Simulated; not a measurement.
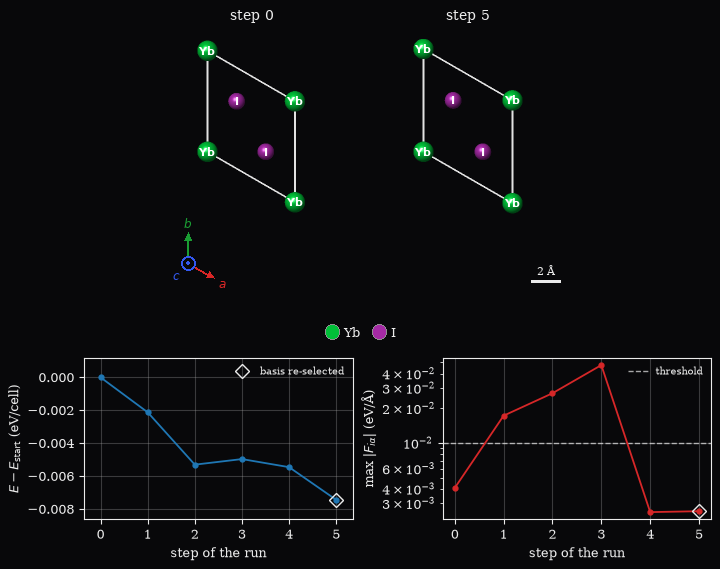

First and last geometry of a relaxation of solid YbI₂ (a generated structure, set up in P6/mmm), with the history of the run. The picture is a ball-and-stick view of the cell of the calculation, seen along the c axis.

The calculation used an electronic-structure code, DFT PBE, scalar-relativistic, plane waves, PAW.

Input
```yaml
crystal:
  lattice:
    - [6.9695658148, 0.0, 0.0]
    - [-3.4847829074, 6.0358210489, 0.0]
    - [0.0, 0.0, 11.6644008068]
  atoms:
    - { symbol: Yb, position: [0.0, 0.0, 0.2379948697] }
    - { symbol: Yb, position: [0.0, 0.0, 0.7620051303] }
    - { symbol: I, position: [0.3333333333, 0.6666666667, 0.0] }
    - { symbol: I, position: [0.6666666667, 0.3333333333, 0.0] }
    - { symbol: I, position: [0.0, 0.0, 0.5] }
    - { symbol: I, position: [0.0, 0.0, 0.0] }
basis:
  ecutwfc: 420
kpoints:
  mp_grid: { grid: [6, 6, 4] }
hamiltonian:
  xc: pbe
scf:
  occupations: { method: gaussian, width: 0.1 }
output:
  forces: true
  stress: true
  eigenvalues: true
  write_density: true
  write_potential: true
  elf: true
  volumetric_format: npy
relax:
  adjacent_minimum: "off"
  f_tol: 0.01
  max_steps: 80
  cell: { stress_tol: 0.05 }
```

Command:
```bash
dft run input.yaml --threads 1 --pin off --max-ram 2560MiB --backend cpu --events-out ev --progress --plain --runs-dir out
```

Q: What do the curves and the structures tell?

A: It converged. Over 4 accepted moves (5 points after the start) the energy falls by 7.4 meV per cell of the calculation. The largest force component goes from 0.0041 to 0.0026 eV/Å. Pressure: 0.05 GPa at the start and 0.00 GPa at the end. The SCF was repeated once at an unchanged geometry on a basis and grid sized afresh for the cell, which shifted the energy by 2.0 meV per cell of the calculation at most. No atom moves by more than 0.005 Å relative to the cell. The drawn cell changes as follows: a = b 6.970 → 7.093 Å (+1.8 %), c 11.664 → 11.633 Å (−0.3 %); the volume changes by +3.3 %. Some distances before and after: Yb1–I5 3.056 → 3.045 Å, Yb1–I6 2.776 → 2.771 Å. The space group stays P6/mmm (No. 191).

Limits of the set-up: layers or molecules are held without a dispersion correction, so their spacing is unreliable; 4f states are treated without a Hubbard U.

The PBE cell relaxation behind this (6 atoms in its input) took 6.5 min on one thread of Arm Neoverse V1, with a peak memory of 0.96 GiB. The host was shared, so the time is rough. The program was a development build.
